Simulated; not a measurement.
Tl2WF6 (9 atoms in the cell), run with an electronic-structure code.

```
crystal:
  lattice:
    - [0.0, 4.4725712, 4.4725712]
    - [4.4725712, 0.0, 4.4725712]
    - [4.4725712, 4.4725712, 0.0]
  atoms:
    - { symbol: Tl, position: [0.25, 0.25, 0.25] }
    - { symbol: Tl, position: [0.75, 0.75, 0.75] }
    - { symbol: W, position: [0.0, 0.0, 0.0], spin: 1.0 }
    - { symbol: F, position: [0.778098, 0.221902, 0.221902] }
    - { symbol: F, position: [0.221902, 0.778098, 0.778098] }
    - { symbol: F, position: [0.221902, 0.778098, 0.221902] }
    - { symbol: F, position: [0.778098, 0.221902, 0.778098] }
    - { symbol: F, position: [0.221902, 0.221902, 0.778098] }
    - { symbol: F, position: [0.778098, 0.778098, 0.221902] }
basis:
  ecutwfc: 420
kpoints:
  mp_grid: { grid: [8, 8, 8] }
hamiltonian:
  xc: pbe
scf:
  occupations: { method: gaussian, width: 0.2 }
  mixing: { algorithm: anderson, beta: 0.005, ndim: 1 }
  max_iter: 80
output:
  forces: true
  eigenvalues: true
  stress: true
magnetization:
  spin_polarized: true
relax:
  adjacent_minimum: "off"
  f_tol: 0.001
  max_steps: 60
  cell: { stress_tol: 0.01 }
```

Launched with:
```bash
dft run input.yaml --threads 4 --pin off --max-ram 8192MiB --backend cpu --events-out ev --progress --plain --runs-dir out
```

**What does the convergence history look like?**

The run gave up at step 80 without converging. The residual only creeps down, by about 1 % a step, and is still near 14 when the run stops. The net moment goes from 0.6 to 1.0 μB per cell, with excursions between 0.2 and 1.0 on the way, though in an unconverged run this needn't be final. The input holds a fault, mixing far too weak: scf.mixing set to {"algorithm": "anderson", "beta": 0.005, "ndim": 1}.

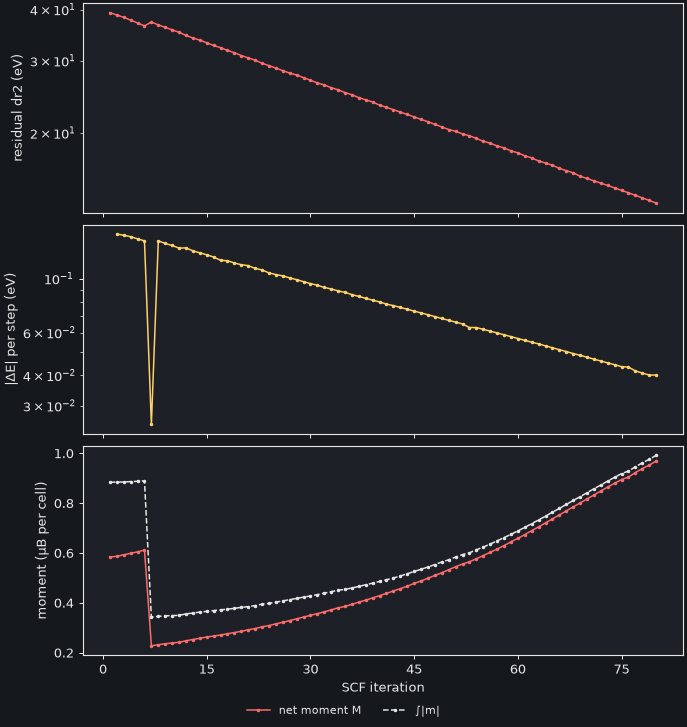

SCF iterations of a calculation: density residual dr2, step-to-step change of the Harris–Foulkes energy, magnetic moments. dr2 is the charge part; the magnetisation has a residual of its own.

The run behind this (9 atoms in its input) lasted 40 s of wall time on 4 threads of Arm Neoverse V2, with a peak memory of 0.76 GiB. The host was shared, and the program was a development build.
